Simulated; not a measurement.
# Mg2H2O3: a trial structure relaxed

Where does Mg2H2O3 go from the start given, Y2Al3Si2 type (C2/m, No. 12)?

Method: DFT PBE, scalar-relativistic, plane waves, PAW.

1 further run of the same task is left out (set aside as unsound or not needed).

### Step 1. The structure to begin with

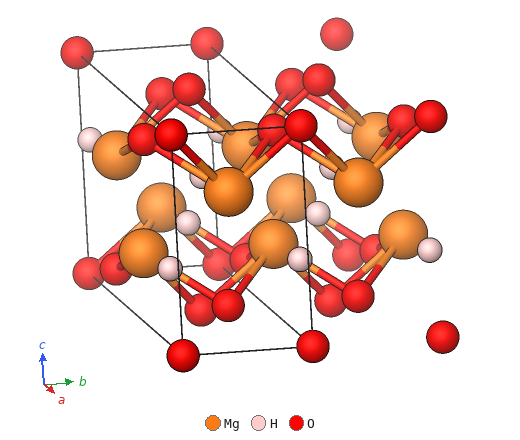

Start, viewed slightly off an axis; magnesium orange, hydrogen pink, oxygen red. 1×2×1 cells are drawn. Atoms on the faces are drawn again on the opposite ones. The cell drawn here is the conventional one.

Structure file:

```cif
data_structure
_symmetry_space_group_name_H-M 'C2/m'
_symmetry_Int_Tables_number 12
_cell_length_a 8.0311
_cell_length_b 3.1711
_cell_length_c 5.1998
_cell_angle_alpha 90.000
_cell_angle_beta 101.360
_cell_angle_gamma 90.000
_cell_volume 129.83
loop_
_atom_site_label
_atom_site_type_symbol
_atom_site_symmetry_multiplicity
_atom_site_Wyckoff_symbol
_atom_site_fract_x
_atom_site_fract_y
_atom_site_fract_z
_atom_site_occupancy
Mg1 Mg 4 i 0.62020 0.00000 0.32300 1
H1 H 4 i 0.59310 0.50000 0.64030 1
O1 O 4 i 0.80580 0.50000 0.13420 1
O2 O 2 a 0.00000 0.00000 0.00000 1
```

### Step 2. A first look at the start

input.yaml

```yaml
crystal:
  lattice:
    - [4.0155288944, -1.58554455, 0.0]
    - [4.0155288944, 1.58554455, 0.0]
    - [-1.0242113298, 0.0, 5.0978907405]
  atoms:
    - { symbol: Mg, position: [0.6202, 0.6202, 0.323] }
    - { symbol: Mg, position: [0.3798, 0.3798, 0.677] }
    - { symbol: H, position: [0.0931, 0.0931, 0.6403] }
    - { symbol: H, position: [0.9069, 0.9069, 0.3597] }
    - { symbol: O, position: [0.3058, 0.3058, 0.1342] }
    - { symbol: O, position: [0.6942, 0.6942, 0.8658] }
    - { symbol: O, position: [0.0, 0.0, 0.0] }
basis:
  ecutwfc: 420
kpoints:
  mp_grid: { grid: [6, 6, 4] }
hamiltonian:
  xc: pbe
scf:
  occupations: { method: gaussian, width: 0.1 }
  lower_state_search: "off"
output:
  forces: true
  stress: true
  eigenvalues: true
```

Run with:

```bash
dft run input.yaml --threads 1 --pin off --max-ram 2560MiB --backend cpu --events-out ev --progress --plain --runs-dir out
```

What it wrote, shortened:

```text
[...]
SCF converged after 7 iterations
Free energy (F): -5573.495606 eV
[...]
E sigma→0 (E₀):  -5573.483995 eV
Entropy (-TS):   -0.023222 eV (-3.317 meV/atom)
Fermi energy:    5.981083 eV
[...]
--- Forces (eV/Å), atoms counted from 1 ---
  atom   1  Mg    -0.30775613     0.00000000    -3.26649875
  atom   2  Mg     0.30775613    -0.00000000     3.26649875
  atom   3  H      0.17139837     0.00000000    -0.43795220
  atom   4  H     -0.17139837    -0.00000000     0.43795220
  atom   5  O     -0.36068588    -0.00000000     2.82934676
  atom   6  O      0.36068588     0.00000000    -2.82934676
  atom   7  O      0.00000000     0.00000000     0.00000000
[...]
--- Stress (GPa, compression-positive) ---
        0.013847      -0.000000      -0.073389
       -0.000000      -1.672495       0.000000
       -0.073358       0.000000     -26.037256
  P = ⅓ Tr σ = -9.2320 GPa (-92.320 kbar)
--- Band table (eV; the first three rows and the last of 47) ---
  k-point 0: bands = ["-69.6421", "-69.6373", "-36.4172", "-36.3939", "-36.3913", "-36.3852", "-36.3851", "-36.3631", "-12.6720", "-10.1138", "-9.8095", "-1.0560", "1.3454", "2.1385", "3.2412", "3.6428", "4.1204", "4.2601", "4.3528", "6.0231", "6.7113", "7.9385", "9.2682", "12.0589", [...]
[...]
```

Wall time 2.7 s (1 thread of Intel Xeon Platinum 8488C (Sapphire Rapids), shared host); peak memory 0.41 GiB.

Read-out: pressure -9.2 GPa, largest force 3.28 eV/Å, gap on this mesh none (metal). Stress or forces are large, so a loose relaxation on a coarse mesh comes first.

### Step 3. Coarse relaxation

Changes to input.yaml since step 2:

```diff
@@ -10,5 +10,5 @@
     - { symbol: H, position: [0.9069, 0.9069, 0.3597] }
-    - { symbol: O, position: [0.3058, 0.3058, 0.1342] }
-    - { symbol: O, position: [0.6942, 0.6942, 0.8658] }
-    - { symbol: O, position: [0.0, 0.0, 0.0] }
+    - { symbol: O, position: [0.3058, 0.3058, 0.1342], spin: 0.61 }
+    - { symbol: O, position: [0.6942, 0.6942, 0.8658], spin: 0.61 }
+    - { symbol: O, position: [0.0, 0.0, 0.0], spin: 0.97 }
 basis:
@@ -26 +26,9 @@
   eigenvalues: true
+  populations: true
+magnetization:
+  spin_polarized: true
+relax:
+  adjacent_minimum: "off"
+  f_tol: 0.04
+  max_steps: 70
+  cell: { stress_tol: 0.4 }
```

Run with:

```bash
dft run input.yaml --threads 1 --pin off --max-ram 2560MiB --backend cpu --events-out ev --progress --plain --runs-dir out
```

What it wrote:

```text
Warning: RAYON_NUM_THREADS=1 ignored (pool sized by the plan → 1); use --threads N
Engine: dft, x86_64-unknown-linux-gnu
Pseudopotentials: kind: paw
Pseudopotential: Mg, paw, valence charge 10, recommended cutoff 420 eV (normal), Mg.paw
Pseudopotential: H, paw, valence charge 1, recommended cutoff 420 eV (normal), H.paw
Pseudopotential: O, paw, valence charge 6, recommended cutoff 420 eV (normal), O.paw
Functional definition: PBE
  parameter kappa = 0.804
  parameter beta = 0.06672455060314922
  exchange = pbe_x(kappa = kappa, mu = beta*pi^2/3)
  correlation = pbe_c(beta = beta)
Crystal: 7 atoms, lattice volume = 64.915 Å³
Basis set: ecut = 420 eV, 1277 PW (Γ), exchange–correlation on 60×60×72 points (8 copies of the dense FFT grid, shifted against one another)
Bands: 29, of which v1, the nominal top of the filled ones, is band 20 counted from 1 (19 counted from 0)
Symmetry: 4 space group operations
Space group: C2/m (ITA 12), of the structure as read, at distance tolerance 4.0e-5 Å
Magnetic group: BNS 12.58 (UNI 65), of the structure as read, at distance tolerance 4.0e-5 Å
k-points: 47 of 144
Non-local potential: Mg, projectors of the file, l = 0: 3, l = 1: 2, l = 2: 1
Non-local potential: H, projectors of the file, l = 0: 2, l = 1: 1
Non-local potential: O, projectors of the file, l = 0: 2, l = 1: 2, l = 2: 1
PAW form: soft (Blöchl's): semilocal exchange-correlation on the pseudo side does not see the compensation charge
PAW one-centre angular grid: Mg, 110 points (default); XC on 64 Gauss nodes
PAW one-centre angular grid: H, 110 points (default); XC on 64 Gauss nodes
PAW one-centre angular grid: O, 110 points (default); XC on 64 Gauss nodes
Initial density: superposition of atomic densities (chi_scale 0.1, normalization cell, long waves kept (reshape's long-wave potential 0.43 eV rms))
Starting moments: Σ|m| = 2.19 μB on 3 of 7 sites
Initial wavefunctions: pseudopotential atomic-orbital guess
Functional: x = pbe(κ = 0.804, μ = 0.2195149727645171), c = pbe(β = 0.06672455060314922)
SCF iter   1: F=—  HF=-5578.725139 eV  |F-HF|=—  |Δ(HF+E_count)|=         —  Δρ=9.18e-2 (↑9.18e-2 ↓8.03e-2)  dr2=3.31e1  dr2_m=9.15e-2  M=1.531 μB ∫|m|=1.659 μB  β_m=0.30  ethr=3.10e-3  ⟨swp⟩=6.8  Hψ=13615  notcnv=0  defer=14
preconditioner: auto → Kerker (q_TF=auto, 2.517 Å⁻¹)  [metal: Δε(μ)=0.010 eV  Ē_g=11.361 eV  σ=0.100 eV  W_gap=0.06  n_scr=18 (ndim 8)  ℏωp=22.6 eV  f_vac=0.000  D(μ)=4.94/eV (n_scr^D=60)]
spin=Collinear: Kerker preconditioning applied to the charge; magnetization (m = ρ↑ − ρ↓) channel mixes plain (no charge-response kernel on spin).
SCF iter   2: F=—  HF=-5574.788716 eV  |F-HF|=—  |Δ(HF+E_count)|=    3.94e0  Δρ=4.25e-2 (↑3.22e-2 ↓4.25e-2)  dr2=6.55e0  dr2_m=8.73e-2  M=1.901 μB ∫|m|=2.016 μB  β_m=0.30  ethr=3.10e-3  ⟨swp⟩=2.4  Hψ=5254  notcnv=0  defer=296
SCF iter   3: F=—  HF=-5574.055344 eV  |F-HF|=—  |Δ(HF+E_count)|=   7.33e-1  Δρ=2.69e-2 (↑2.69e-2 ↓2.64e-2)  dr2=1.70e0  dr2_m=1.17e-1  M=1.938 μB ∫|m|=2.087 μB  β_m=1.00  ethr=3.10e-3  ⟨swp⟩=2.2  Hψ=4069  notcnv=0  defer=291
SCF iter   4: F=—  HF=-5573.901551 eV  |F-HF|=—  |Δ(HF+E_count)|=   1.54e-1  Δρ=1.77e-2 (↑1.77e-2 ↓1.70e-2)  dr2=7.24e-1  dr2_m=4.05e-2  M=2.040 μB ∫|m|=2.246 μB  β_m=1.00  ethr=3.10e-3  ⟨swp⟩=2.0  Hψ=3707  notcnv=0  defer=312
SCF iter   5: F=—  HF=-5573.704011 eV  |F-HF|=—  |Δ(HF+E_count)|=   1.98e-1  Δρ=9.59e-3 (↑7.48e-3 ↓9.59e-3)  dr2=1.70e-1  dr2_m=2.25e-3  M=2.045 μB ∫|m|=2.277 μB  β_m=0.30  ethr=1.81e-3  ⟨swp⟩=2.3  Hψ=4285  notcnv=0  defer=316
SCF iter   6: F=—  HF=-5573.710029 eV  |F-HF|=—  |Δ(HF+E_count)|=   6.02e-3  Δρ=5.56e-3 (↑4.09e-3 ↓5.56e-3)  dr2=3.08e-2  dr2_m=4.28e-3  M=2.026 μB ∫|m|=2.249 μB  β_m=0.30  ethr=4.25e-4  ⟨swp⟩=2.1  Hψ=3697  notcnv=0  defer=312
SCF iter   7: F=—  HF=-5573.723660 eV  |F-HF|=—  |Δ(HF+E_count)|=   1.36e-2  Δρ=5.95e-3 (↑2.06e-3 ↓5.95e-3)  dr2=3.02e-2  dr2_m=4.93e-3  M=2.022 μB ∫|m|=2.243 μB  β_m=0.30  ethr=7.69e-5  ⟨swp⟩=2.7  Hψ=4900  notcnv=0  defer=315
SCF iter   8: F=—  HF=-5573.727071 eV  |F-HF|=—  |Δ(HF+E_count)|=   3.41e-3  Δρ=1.74e-3 (↑1.27e-3 ↓1.74e-3)  dr2=6.28e-4  dr2_m=1.05e-3  M=2.032 μB ∫|m|=2.261 μB  β_m=0.30  ethr=7.55e-5  ⟨swp⟩=2.0  Hψ=2655  notcnv=0  defer=315
SCF iter   9: F=—  HF=-5573.729836 eV  |F-HF|=—  |Δ(HF+E_count)|=   2.77e-3  Δρ=1.15e-3 (↑1.15e-3 ↓1.08e-3)  dr2=4.38e-4  dr2_m=6.11e-4  M=2.034 μB ∫|m|=2.268 μB  β_m=0.30  ethr=1.57e-6  ⟨swp⟩=2.0  Hψ=4307  notcnv=0  defer=315
Mixer restart at iter 9: flushing history
spin-set hold released at iteration 9 (site moments contracting): the magnetisation degrees of freedom join the quasi-Newton model from the next iteration; the mixer history was flushed
SCF iter  10: F=—  HF=-5573.731300 eV  |F-HF|=—  |Δ(HF+E_count)|=   1.46e-3  Δρ=1.18e-3 (↑8.28e-4 ↓1.18e-3)  dr2=1.80e-4  dr2_m=5.64e-4  M=2.034 μB ∫|m|=2.270 μB  β_m=0.65  ethr=1.10e-6  ⟨swp⟩=2.0  Hψ=3022  notcnv=0  defer=315
SCF iter  11: F=—  HF=-5573.732981 eV  |F-HF|=—  |Δ(HF+E_count)|=   1.68e-3  Δρ=6.82e-4 (↑6.82e-4 ↓6.31e-4)  dr2=3.39e-4  dr2_m=1.66e-4  M=2.036 μB ∫|m|=2.280 μB  β_m=0.80  ethr=4.49e-7  ⟨swp⟩=2.0  Hψ=3546  notcnv=0  defer=315
SCF iter  12: F=—  HF=-5573.733288 eV  |F-HF|=—  |Δ(HF+E_count)|=   3.07e-4  Δρ=3.53e-4 (↑1.03e-4 ↓3.53e-4)  dr2=1.25e-4  dr2_m=1.81e-5  M=2.037 μB ∫|m|=2.289 μB  β_m=0.87  ethr=4.49e-7  ⟨swp⟩=2.0  Hψ=3604  notcnv=0  defer=316
SCF iter  13: F=—  HF=-5573.733294 eV  |F-HF|=—  |Δ(HF+E_count)|=   6.32e-6  Δρ=1.44e-4 (↑1.38e-4 ↓1.44e-4)  dr2=3.52e-5  dr2_m=4.53e-6  M=2.036 μB ∫|m|=2.291 μB  β_m=0.81  ethr=3.12e-7  ⟨swp⟩=2.0  Hψ=3184  notcnv=0  defer=316
SCF iter  14: F=—  HF=-5573.733321 eV  |F-HF|=—  |Δ(HF+E_count)|=   2.71e-5  Δρ=4.51e-5 (↑2.17e-5 ↓4.51e-5)  dr2=2.46e-6  dr2_m=4.33e-7  M=2.037 μB ∫|m|=2.292 μB  β_m=0.90  ethr=8.79e-8  ⟨swp⟩=2.1  Hψ=3206  notcnv=0  defer=316
iter 15 did not close the SCF: its close was put off for a magnetic moment that had not settled (scf_convergence_deferred on its scf_iter line)
SCF iter  15: F=-5573.733322 eV  HF=-5573.733322 eV  |F-HF|=1.10e-8  |Δ(HF+E_count)|=   1.38e-7  Δρ=8.52e-6 (↑4.84e-6 ↓8.52e-6)  dr2=4.37e-8  dr2_m=1.73e-8  M=2.037 μB ∫|m|=2.293 μB  β_m=0.95  ethr=2.50e-10  ⟨swp⟩=9.2  Hψ=14109  notcnv=0
iter 16 did not close the SCF: its close was put off until two iterations running show no level that it waits for move by more than its bar (scf_convergence_deferred on its scf_iter line)
SCF iter  16: F=-5573.733322 eV  HF=-5573.733322 eV  |F-HF|=4.80e-9  |Δ(HF+E_count)|=   2.30e-8  Δρ=4.05e-6 (↑1.24e-6 ↓4.05e-6)  dr2=1.06e-8  dr2_m=2.88e-9  M=2.037 μB ∫|m|=2.293 μB  β_m=0.98  ethr=1.09e-10  ⟨swp⟩=2.0  Hψ=7481  notcnv=0
SCF iter  17: F=-5573.733322 eV  HF=-5573.733322 eV  |F-HF|=3.86e-10  |Δ(HF+E_count)|=   1.39e-9  Δρ=7.51e-7 (↑3.39e-7 ↓7.51e-7)  dr2=5.09e-10  dr2_m=8.35e-11  M=2.037 μB ∫|m|=2.293 μB  ethr=2.66e-11  ⟨swp⟩=1.5  Hψ=7330  notcnv=0
SCF 1 converged in 17 iterations: F = -5573.733322 eV  dr2 = 5.09e-10
relax step   1: F+E_penalty+E_count = -5573.73332153 eV  Δ(F+E_penalty+E_count) = +0.000e0 eV  max|allowed force component| = 3.242e0 eV/Å  Δτ_max = 0.0000 Å  P = -7.191 GPa  Ω = 64.915 Å³  (17 SCF iters, dr2 threshold 1.00e-7 eV, accepted)
[... from here on, the SCF cycles and remarks between the steps are left out, and one step in 2 is shown ...]
relax step   2: F+E_penalty+E_count = -5576.42816732 eV  Δ(F+E_penalty+E_count) = -2.695e0 eV  max|allowed force component| = 3.559e0 eV/Å  Δτ_max = 0.1870 Å  P = -10.138 GPa  Ω = 63.484 Å³  energy of the carried Pulay correction = +5.676e-3 eV  (13 SCF iters, dr2 threshold 7.00e-7 eV, accepted)
relax step   4: F+E_penalty+E_count = -5580.33144202 eV  Δ(F+E_penalty+E_count) = -1.940e0 eV  max|allowed force component| = 3.344e0 eV/Å  Δτ_max = 0.1968 Å  P = -6.575 GPa  Ω = 57.869 Å³  energy of the carried Pulay correction = +2.925e-2 eV  (11 SCF iters, dr2 threshold 7.00e-7 eV, accepted)
relax step   6: F+E_penalty+E_count = -5583.29522190 eV  Δ(F+E_penalty+E_count) = -1.236e0 eV  max|allowed force component| = 1.218e0 eV/Å  Δτ_max = 0.1135 Å  P = -0.339 GPa  Ω = 54.899 Å³  energy of the carried Pulay correction = +4.261e-2 eV  (10 SCF iters, dr2 threshold 7.00e-7 eV, accepted)
relax step   8: F+E_penalty+E_count = -5584.50715491 eV  Δ(F+E_penalty+E_count) = -3.196e-1 eV  max|allowed force component| = 2.342e-1 eV/Å  Δτ_max = 0.1082 Å  P = +3.767 GPa  Ω = 55.360 Å³  energy of the carried Pulay correction = +4.049e-2 eV  (9 SCF iters, dr2 threshold 7.00e-7 eV, accepted)
relax step  10: F+E_penalty+E_count = -5584.60125416 eV  Δ(F+E_penalty+E_count) = +5.958e-3 eV  max|allowed force component| = 3.331e-1 eV/Å  Δτ_max = 0.0460 Å  P = -0.168 GPa  Ω = 57.935 Å³  energy of the carried Pulay correction = +2.896e-2 eV  (9 SCF iters, dr2 threshold 7.00e-7 eV, rejected (line search))
relax step  12: F+E_penalty+E_count = -5584.61317737 eV  Δ(F+E_penalty+E_count) = -8.809e-4 eV  max|allowed force component| = 1.918e-2 eV/Å  Δτ_max = 0.0173 Å  P = -0.001 GPa  Ω = 57.708 Å³  energy of the carried Pulay correction = +2.995e-2 eV  (8 SCF iters, dr2 threshold 7.00e-7 eV, accepted)
relax step  14: F+E_penalty+E_count = -5584.85406850 eV  Δ(F+E_penalty+E_count) = -7.054e-2 eV  max|allowed force component| = 8.594e-2 eV/Å  Δτ_max = 0.0307 Å  P = +1.291 GPa  Ω = 58.849 Å³  energy of the carried Pulay correction = -5.018e-3 eV  (9 SCF iters, dr2 threshold 7.00e-7 eV, accepted)
relax step  16: F+E_penalty+E_count = -5584.94554215 eV  Δ(F+E_penalty+E_count) = -2.583e-2 eV  max|allowed force component| = 2.835e-1 eV/Å  Δτ_max = 0.0650 Å  P = -0.414 GPa  Ω = 59.670 Å³  energy of the carried Pulay correction = -9.048e-3 eV  (9 SCF iters, dr2 threshold 7.00e-7 eV, accepted)
relax step  18: F+E_penalty+E_count = -5584.96395404 eV  Δ(F+E_penalty+E_count) = +2.865e-2 eV  max|allowed force component| = 4.092e-1 eV/Å  Δτ_max = 0.1573 Å  P = +0.122 GPa  Ω = 56.666 Å³  energy of the carried Pulay correction = +3.918e-3 eV  (10 SCF iters, dr2 threshold 7.00e-7 eV, rejected (line search))
relax step  20: F+E_penalty+E_count = -5585.00617295 eV  Δ(F+E_penalty+E_count) = -1.370e-2 eV  max|allowed force component| = 7.107e-2 eV/Å  Δτ_max = 0.0335 Å  P = +0.034 GPa  Ω = 57.385 Å³  energy of the carried Pulay correction = +6.545e-4 eV  (9 SCF iters, dr2 threshold 7.00e-7 eV, accepted)
relax step  22: F+E_penalty+E_count = -5585.00764931 eV  Δ(F+E_penalty+E_count) = -7.424e-4 eV  max|allowed force component| = 1.038e-2 eV/Å  Δτ_max = 0.0075 Å  P = -0.054 GPa  Ω = 57.539 Å³  energy of the carried Pulay correction = +2.366e-5 eV  (8 SCF iters, dr2 threshold 1.38e-7 eV, accepted)
relax step  24: F+E_penalty+E_count = -5585.06555415 eV  Δ(F+E_penalty+E_count) = -6.972e-3 eV  max|allowed force component| = 1.721e-1 eV/Å  Δτ_max = 0.0355 Å  P = -0.536 GPa  Ω = 58.388 Å³  energy of the carried Pulay correction = -3.680e-3 eV  (9 SCF iters, dr2 threshold 7.00e-7 eV, accepted)
relax step  26: F+E_penalty+E_count = -5585.07317672 eV  Δ(F+E_penalty+E_count) = -4.248e-3 eV  max|allowed force component| = 1.789e-2 eV/Å  Δτ_max = 0.0000 Å  P = +0.112 GPa  Ω = 58.159 Å³  stress off target by 3.57e-1 GPa  SCF on the basis re-selected at this cell (its energy is not comparable with the rows above)  (4 SCF iters)
[... 1 line left out ...]
SCF converged after 4 iterations
Magnetization: 0.0000 μB (20.0000 up, 20.0000 down)
Absolute magnetization: 0.0000 μB (∫|ρ↑−ρ↓|, with the PAW one-centre terms)
Spin contamination: 0.0000 ħ² per cell (⟨S²⟩ above its minimum at these occupations)
Per-site moments (μB) at R_I (Å): [(-6.785006831297981e-9, 0.7885109400967321), (-6.785006897378105e-9, 0.7885109400967328), (9.070471769980467e-9, 0.5576599364258005), (9.070471788946891e-9, 0.5576599364258), (-1.1553476634805465e-9, 0.5576599364258), (-1.1553476363753237e-9, 0.5576599364258005), (1.320620967613296e-7, 0.7885109400967321)]
Free energy (F): -5585.073177 eV
Harris-Foulkes:  -5585.073177 eV  (|F-HF|=2.94e-8)
Internal energy: -5585.073177 eV  (E = F + TS)
E sigma→0 (E₀):  -5585.073177 eV
Fermi energy:    7.455208 eV
--- Per-component energies (eV) ---
  E_band       = -692.742689
  E_kinetic    = 708.201918
  E_local      = -4210.340270  (includes V_loc(G=0)·N_el)
  E_nonlocal   = 336.269408
  E_hartree    = 1509.321813
  E_xc         = -300.295892
  E_vxc        = -384.639368  (∫ρ·V_xc dr)
  E_paw        = -1058.483940  (= ΣΔE_a)
  E_vpaw       = -160.884248  (= ΣTr[D̂ρ^β])
  E_aug_tail   = 0.005736  (compensation charges beyond the density's cutoff)
  E_ewald      = -2569.751950
  E_smearing   = -0.000000  (= −TS)
  E_closure    = 0.000000  (closes the sum)
  Σ components = -5585.073177   (vs F -5585.073177, Δ=0.00e0)
--- Forces (eV/Å), atoms counted from 1 ---
  atom   1  Mg     0.01788797     0.00000000     0.00377399
  atom   2  Mg    -0.01788797     0.00000000    -0.00377399
  atom   3  H      0.00596105     0.00000000     0.00022928
  atom   4  H     -0.00596105    -0.00000000    -0.00022928
  atom   5  O      0.00245599     0.00000000     0.00156907
  atom   6  O     -0.00245599     0.00000000    -0.00156907
  atom   7  O     -0.00000000     0.00000000     0.00000000
  max |Σ_I F_I| component: 3.47e-18 eV/Å
--- Stress (GPa, compression-positive) ---
        0.354098       0.000000       0.032604
        0.000000      -0.007573      -0.000000
        0.032601      -0.000000      -0.010090
  P = ⅓ Tr σ = 0.1121 GPa (1.121 kbar)
--- Band table (eV; the first three rows and the last of 94) ---
[... 4 lines left out ...]
--- Relaxed structure (23 steps of the walk, 21 accepted, 3 SCFs on fresh bases) ---
  F+E_penalty+E_count = -5585.07317672 eV   max|allowed force component| = 1.789e-2 eV/Å   (the final SCF, on the basis selected at the relaxed cell)
  cell:  # Å, volume = 58.1586 Å³
    - [5.480839213720968, -1.3105665942433495, -0.1802318099764432]
    - [5.480839213720968, 1.3105665942433495, -0.18023180997644303]
    - [-1.626769440966422, 2.2116738018786218e-16, 4.101841409499434]
  atoms:
    - { symbol: Mg, position: [0.6383654926471966, 0.6383654926471968, 0.13986488098701896] }
    - { symbol: Mg, position: [0.3616345073528032, 0.36163450735280317, 0.8601351190129815] }
    - { symbol: H, position: [0.15152242468418609, 0.15152242468418606, 0.6529484684680358] }
    - { symbol: H, position: [0.8484775753158136, 0.8484775753158138, 0.3470515315319644] }
    - { symbol: O, position: [0.3154920389313848, 0.3154920389313846, 0.31521035505140343] }
    - { symbol: O, position: [0.6845079610686152, 0.6845079610686153, 0.6847896449485966] }
    - { symbol: O, position: [4.2932463873266196e-19, 4.2932463873266336e-19, 7.048710838619922e-19] }
--- Löwdin populations: 7 sites ---
  site symbol       q [e]    m [muB]
     0     Mg      8.4172    -0.0000
     1     Mg      8.4172    -0.0000
     2      H      0.6930     0.0000
     3      H      0.6930     0.0000
     4      O      7.0139    -0.0000
     5      O      7.0139    -0.0000
     6      O      7.4209     0.0000
  spilling = 0.008271 (of n_electrons = 40.000000)
```

Run time: 3.6 min. Hardware: 1 thread of Intel Xeon Platinum 8488C (Sapphire Rapids), shared host; peak memory 0.51 GiB.

Relaxation path:

```csv
step,E - E(step 1) (eV/cell),largest force component (eV/Å),pressure (GPa),volume (Å³)
1,0.0000,3.2424,-7.19,64.91
2,-2.6948,3.5595,-10.14,63.48
3,-4.6584,3.6445,-9.50,60.76
4,-6.5981,3.3435,-6.58,57.87
5,-8.3255,1.9211,-1.92,55.38
6,-9.5619,1.2184,-0.34,54.90
7,-10.4542,0.6436,2.34,54.38
8,-10.7738,0.2342,3.77,55.36
9,-10.8739,0.1149,0.70,57.15
10,-10.8679,0.3331,-0.17,57.93
11,-10.8790,0.0378,0.16,57.51
12,-10.8799,0.0192,0.00,57.71
13,-11.0502,0.0312,2.73,57.71
14,-11.1207,0.0859,1.29,58.85
15,-11.1864,0.1872,0.46,59.53
16,-11.2122,0.2835,-0.41,59.67
17,-11.2593,0.1731,1.21,57.50
18,-11.2306,0.4092,0.12,56.67
19,-11.2592,0.2395,-0.88,58.33
20,-11.2729,0.0711,0.03,57.39
21,-11.2736,0.0470,0.01,57.61
22,-11.2743,0.0104,-0.05,57.54
23,-11.3253,0.0102,1.00,57.54
24,-11.3322,0.1721,-0.54,58.39
25,-11.3356,0.0186,0.00,58.16
26,-11.3399,0.0179,0.11,58.16
```

Step 1 is the start. Steps 13, 23, 26 each repeat the geometry before them on a plane-wave basis chosen anew, so the energy can jump there without any move. Steps 10, 18 were tried and not accepted.

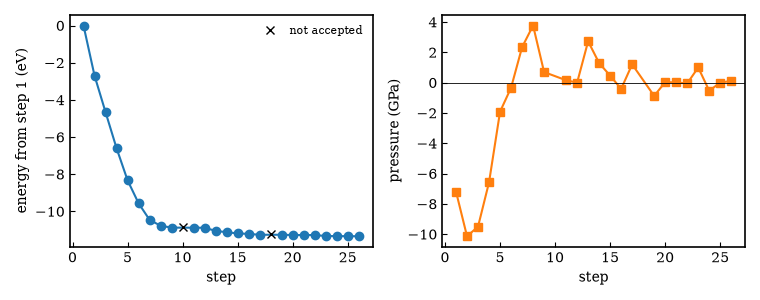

Energy and pressure along the relaxation.

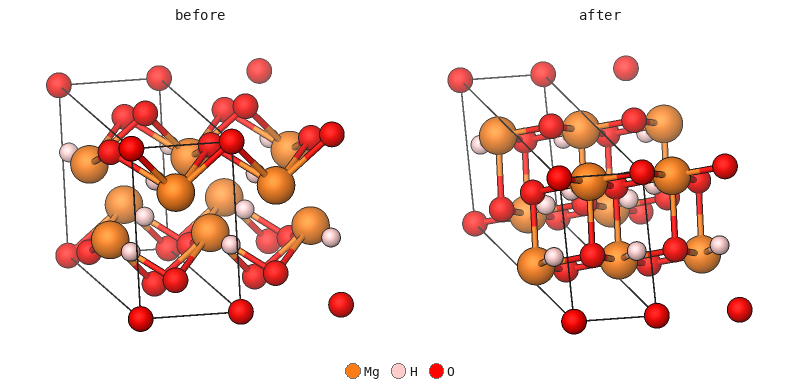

The structure before (left) and after (right) the relaxation, drawn at the same scale.

Lengths and angles in the start's conventional setting:

|  | before | after | change |
| --- | --- | --- | --- |
| a (Å) | 8.031 | 10.968 | +36.6 % |
| b (Å) | 3.171 | 2.621 | -17.3 % |
| c (Å) | 5.200 | 4.413 | -15.1 % |
| β (°) | 101.36 | 113.52 | +12.0 % |
| volume (Å³/atom) | 9.27 | 8.31 | -10.4 % |
| shortest distance (Å) | 1.872 | 1.352 | -27.8 % |
| space group (0.01 Å) | C2/m | C2/m | same |

The run keeps the 4 symmetry operations of the start, so it could not have lowered the symmetry.

Site by site:

```
atom  Löwdin electrons
 Mg1              8.42
 Mg2              8.42
  H3              0.69
  H4              0.69
  O5              7.01
  O6              7.01
  O7              7.42
```

The Löwdin counts miss 0.33 of the 40 electrons, which the atomic orbitals do not span, so they are no charges.

[end of part 1 of 2]
